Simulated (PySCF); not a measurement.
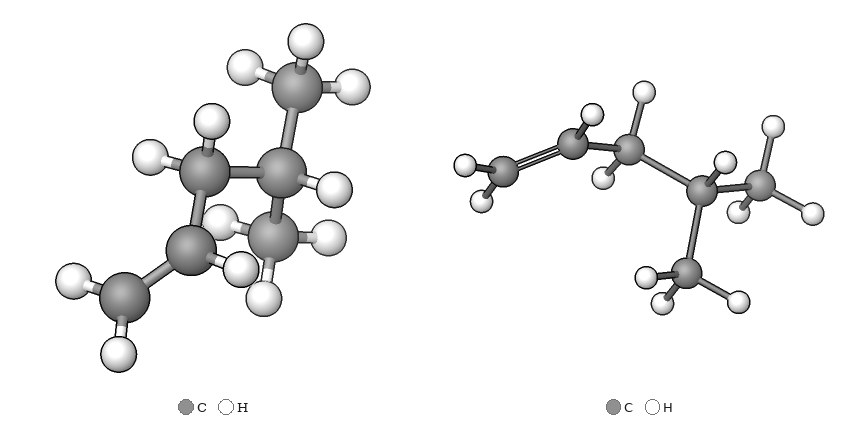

Two views of one molecule.

What does the picture show?

It has 18 atoms: 6 carbon and 12 hydrogen (C₆H₁₂). SMILES: `C=CCC(C)C`. It has no ring. Among its groups: alkene. This geometry has C1 symmetry. Coordination: 2 C trigonal planar; 4 C tetrahedral.

The parts below concern this one geometry. Atoms keep their numbers from picture to picture. The computed structure is the end point of a PBE0-D3(BJ)/def2-TZVP optimisation. No frequency run is at hand to confirm it as a minimum.

### Shape

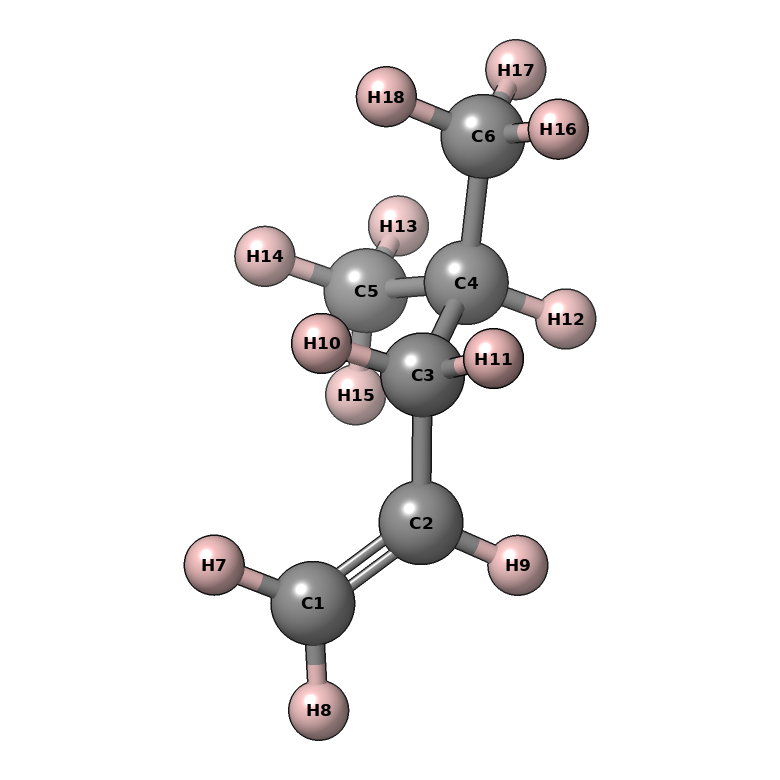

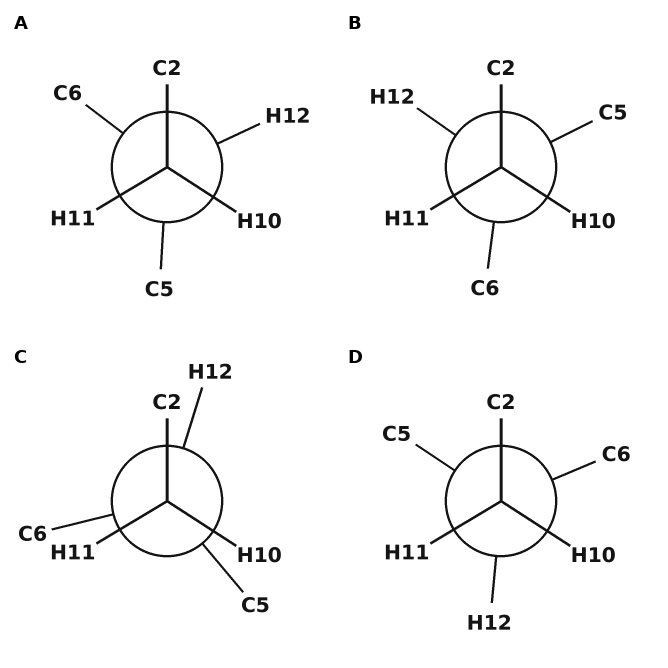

Distant atoms are faded towards the background colour. Bonds that would overlap in a projection are set slightly apart. No frequency run is at hand to confirm it as a minimum.

> Which Newman projection shows the view along C3–C4, with C3 in front?

B. The torsion angle C2–C3–C4–C5 is 63°, synclinal (gauche).

### NMR shielding

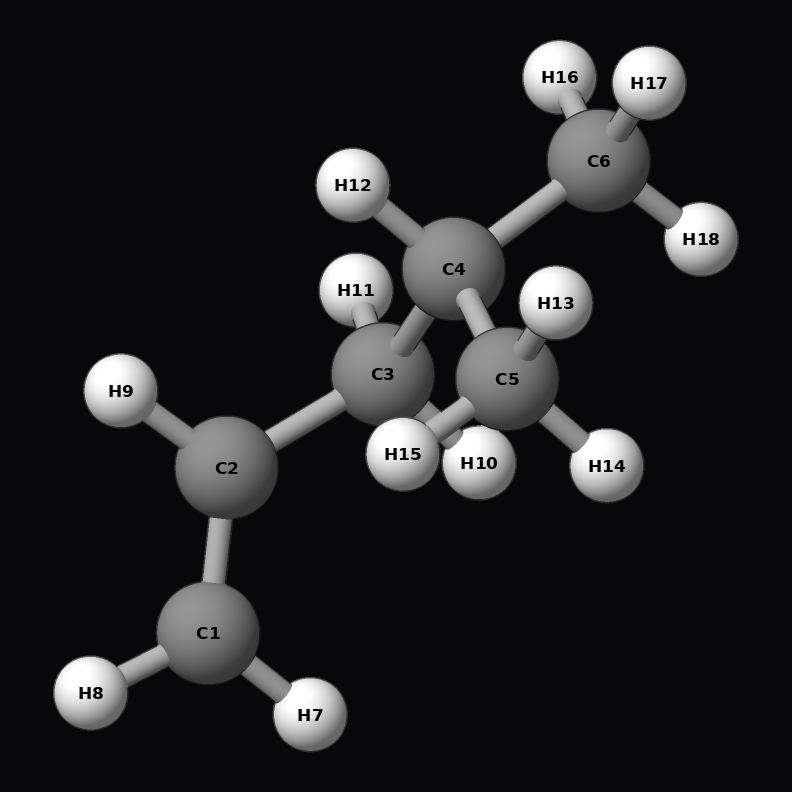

No frequency run is at hand to confirm it as a minimum. Method: GIAO PBE0/pcSseg-2 NMR shielding, non-relativistic, gas phase (PySCF 2.14.0). Principal shieldings σ11 ≤ σ22 ≤ σ33, span Ω = σ33 − σ11, skew κ = 3(σiso − σ22)/Ω.

> Which C atom has the most anisotropic shielding?

C2, with a span of 246 ppm.

Give the shielding tensors of the C atoms.

```csv
atom,σ11,σ22,σ33,σiso,Ω,κ
C1,−55.4,82.5,154.5,60.5,209.9,−0.31
C2,−93.0,37.3,152.7,32.4,245.7,−0.06
C3,116.8,133.2,156.8,135.6,40.0,0.18
C4,147.3,154.4,158.6,153.4,11.2,−0.25
C5,148.8,156.4,183.4,162.9,34.6,0.57
C6,141.2,150.4,186.8,159.4,45.5,0.60
```

Shieldings and span in ppm.

### Bond orders

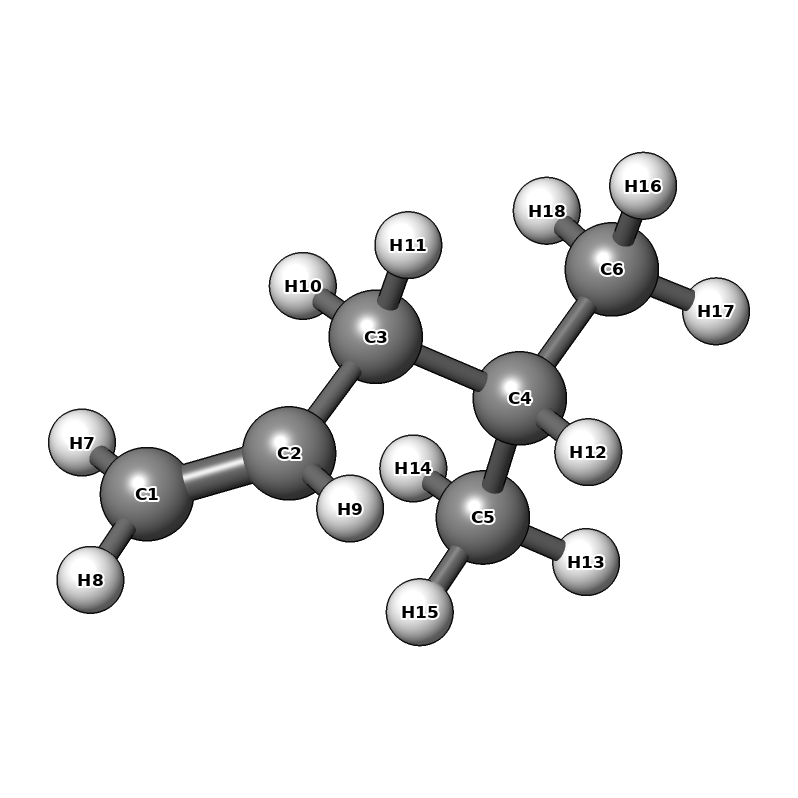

The thickness of each stick grows with its Mayer bond order. No frequency run is at hand to confirm it as a minimum. Method: PBE0/pcSseg-2 (PySCF 2.14.0).

List the Mayer bond orders of C1–C2, C2–C3, C3–C4, C4–C5, C4–C6 (bonds between heavy atoms, one of each equivalent set).

```json
{"bond": "C1–C2", "Mayer order": "1.93", "length (Å)": "1.326"}
{"bond": "C2–C3", "Mayer order": "0.97", "length (Å)": "1.491"}
{"bond": "C3–C4", "Mayer order": "0.94", "length (Å)": "1.532"}
{"bond": "C4–C5", "Mayer order": "0.98", "length (Å)": "1.521"}
{"bond": "C4–C6", "Mayer order": "0.98", "length (Å)": "1.521"}
```

### Electronic properties

No frequency run is at hand to confirm it as a minimum. Method: PBE0/pcSseg-2, gas phase (PySCF 2.14.0).

Predict the main results.

- dipole moment: 0.41 D
- HOMO energy (Kohn–Sham orbital): −7.35 eV
- LUMO energy (Kohn–Sham orbital): 0.31 eV
- HOMO–LUMO gap: 7.66 eV

### Charges

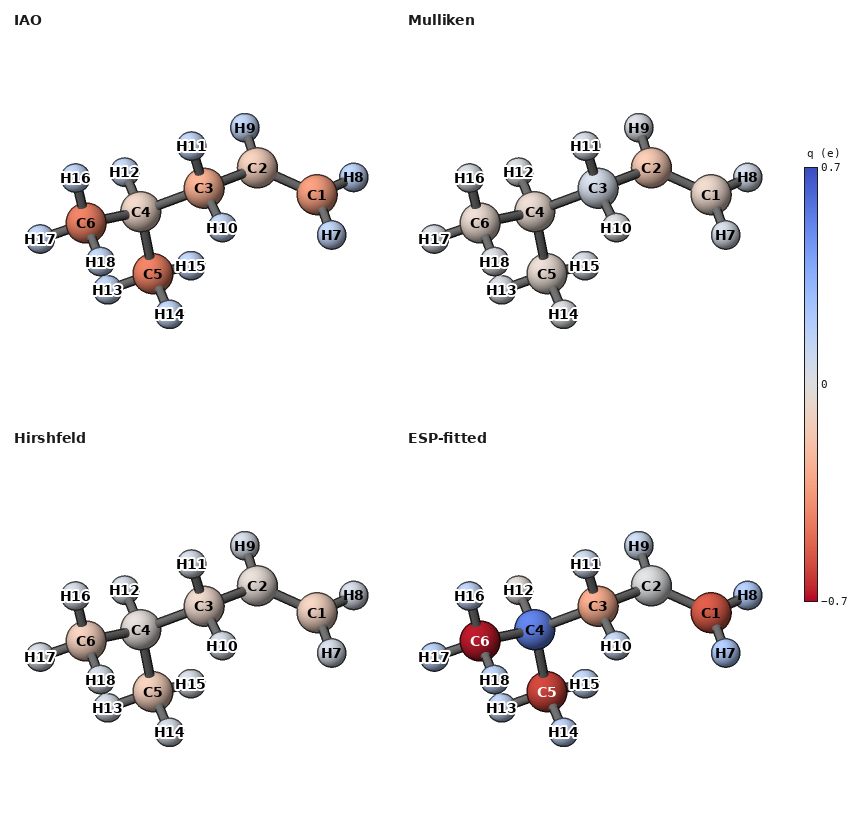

Atomic charges of one calculation by 4 schemes, on one colour scale. No frequency run is at hand to confirm it as a minimum. Method: PBE0/pcSseg-2 (PySCF 2.14.0).

> Which scheme gives the most polar picture (largest mean size of the charges)?

The ESP-fitted charges are the largest in size here, and the Mulliken charges the smallest.

> On which atom do the schemes disagree most?

On C4 (from −0.09 to 0.52 e); C6 (from −0.67 to −0.06 e).

List the charges (e), one line for each set of equivalent atoms.

```tsv
atom	IAO	Mulliken	Hirshfeld	ESP-fitted
C1	−0.34	−0.07	−0.11	−0.54
C2	−0.13	−0.16	−0.04	0.01
C3	−0.26	0.05	−0.08	−0.28
C4	−0.09	−0.06	−0.03	0.52
C5	−0.43	−0.04	−0.13	−0.59
C6	−0.43	−0.06	−0.12	−0.67
H7	0.14	0.04	0.04	0.21
H8	0.15	0.06	0.05	0.19
H9	0.14	0.02	0.05	0.09
H10	0.13	0.01	0.04	0.11
H11	0.14	0.04	0.04	0.09
H12	0.13	0.02	0.04	−0.02
H13	0.14	0.03	0.04	0.14
H14	0.13	0.01	0.04	0.15
H15	0.15	0.04	0.04	0.14
H16	0.14	0.03	0.04	0.14
H17	0.14	0.03	0.04	0.17
H18	0.14	0.02	0.04	0.15
```

Mulliken values depend strongly on the basis set and can even reverse the polarity of a bond.

Wall time of the runs with 18 atoms in the input: PBE0/pcSseg-2 NMR shielding, 3.5 min; PBE0-D3(BJ)/def2-TZVP geometry optimisation, 8 min. They ran on 2 threads of Intel Xeon at 2.5 GHz. This isn't a like-for-like benchmark. The hosts were shared with other jobs, which can slow a run.
